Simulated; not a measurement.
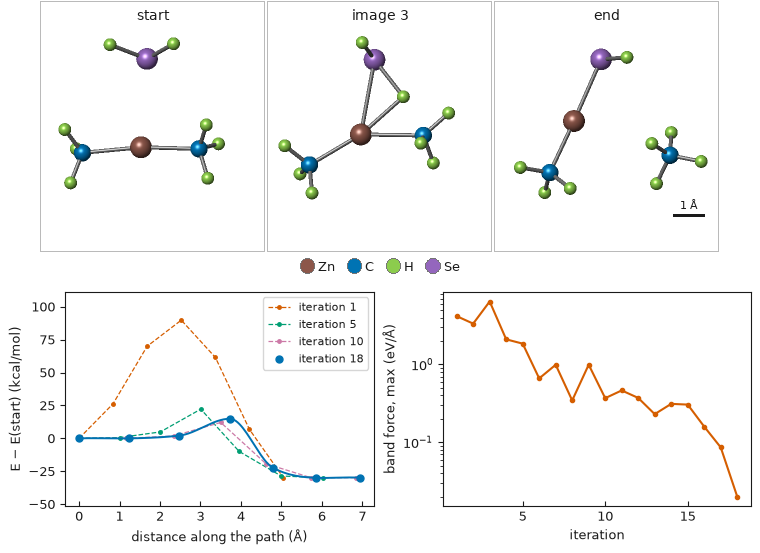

NEB run on C$_{2}$H$_{8}$SeZn, made up of C$_{2}$H$_{6}$Zn and H2Se. Images are numbered from 0 (start) to 6 (end). The plot follows the band through its iterations. The picture is a ball-and-stick view, seen at a tilt.

Computed with RKS PBE0-D4/def2-SVP. Settings: 5 movable images; climbing image.

Did the band converge, and can the barrier be trusted?

Answer. The run is converged, with reservations. The band converged in 18 iterations. The largest component of the band force went from 4.2 to 0.02 eV/Å. The climbing image converged on the top of the path. The largest force component is 0.31 eV/Å at the start and 0.29 eV/Å at the end; unless such forces sit on atoms held in place, that end is no minimum, and the barrier measured from it can be far off. The first iteration put the highest image at 89.8 kcal/mol. Forward barrier 14.9 kcal/mol, backward barrier 44.8 kcal/mol, with image 3 at the top; the reaction energy is −29.8 kcal/mol. Image 5 lies below both ends, at −30.0 kcal/mol, so an end isn't at the bottom of its valley.

Limits of the set-up: the start holds two separate molecules, 3.2 Å apart at their closest, whose relative position is a soft coordinate.

The run took roughly 15 core-minutes on a shared host.

Hardware: 4 threads of AMD EPYC 7R13. The machine was shared with other jobs. The program was a development build.
